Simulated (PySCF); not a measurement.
# C₃H₇N₃OSi: what the fields show

Input

```
{"job": {"kind": "uv", "xc": "CAM-B3LYP", "basis": "def2-SVPD", "nstates": 8, "ntriplets": 3}, "charge": 0, "multiplicity": 1}
C      2.548744    -0.253930    -0.614140
N      1.110436    -0.368494    -0.539373
C      0.402542    -0.068353     0.567076
O      0.927494     0.298541     1.606520
Si    -1.504207    -0.263265     0.496322
N     -2.106064     1.184455     1.179154
C     -1.970166    -0.290685    -1.315707
N     -2.198813    -0.341620    -2.437813
H      2.903198     0.031022     0.375431
H      2.994674    -1.208108    -0.900855
H      2.839755     0.510323    -1.337559
H      0.620303    -0.622548    -1.382684
H     -1.925272    -1.556052     1.049386
H     -3.091019     1.330496     1.332250
H     -1.556018     1.626206     1.900079
```

Command:

```sh
OMP_NUM_THREADS=1 python probes_run.py task.json out
```

Geometry: GFN2-xTB.

These are results of PySCF, CAM-B3LYP/def2-SVPD, SCF density, gas phase, not measurements.

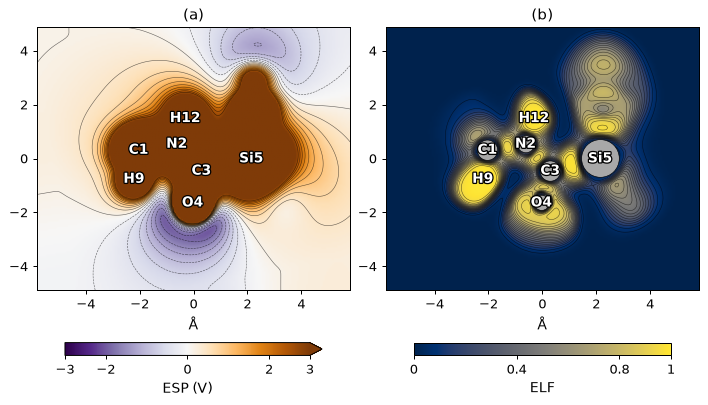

Figure 1. (a) electrostatic potential; (b) electron localisation function on the plane of atoms O4, C3 and Si5. Grey discs cover the atomic cores in the ELF map.

Read the bonding off the picture.

Answer.
- Atoms in the plane: C, N, O, Si and H.
- C–O (1.22 Å): the ELF peaks at about 0.85 between the atoms: a multiple bond.
- N–H (1.01 Å): the ELF climbs to about 1 towards the hydrogen, as it does in any bond to H: a covalent bond by its length.
- C–Si (1.92 Å): the ELF peaks at about 1 between the atoms, as expected for localised, covalent bonding.
- C–H (1.09 Å): the ELF climbs to about 1 towards the hydrogen; an ordinary covalent bond to hydrogen.
- The ELF also peaks beside O4, away from the bonds: lone-pair regions.
- In this plane, outside the dense part of the molecule, the potential is most negative (−2.0 V) near O4.

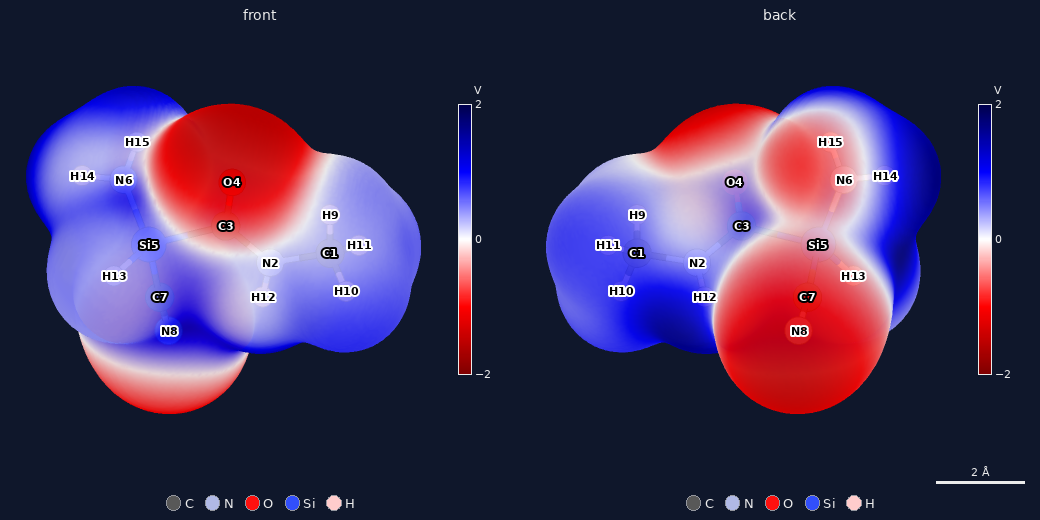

Figure 2. The electrostatic potential painted on the density surface at 0.001 e/bohr³, seen from the front and from behind; the colour scale runs from red (negative) to blue (positive).

Where is the surface potential most negative and most positive?

Answer. The most negative region (about −1.5 V) lies over O4, the most positive (about +1.7 V) over Si5, H12 and H14. O4 is a likely acceptor of a hydrogen bond.

How polar is the molecule by this calculation?

Answer. Its dipole moment is 1.06 D.

The TDDFT CAM-B3LYP/def2-SVPD run behind this (15 atoms in its input) took 2 min (wall time) on one thread of Arm Neoverse N1, with a peak memory of 1 GiB. The host was shared with other jobs, which can slow a run.
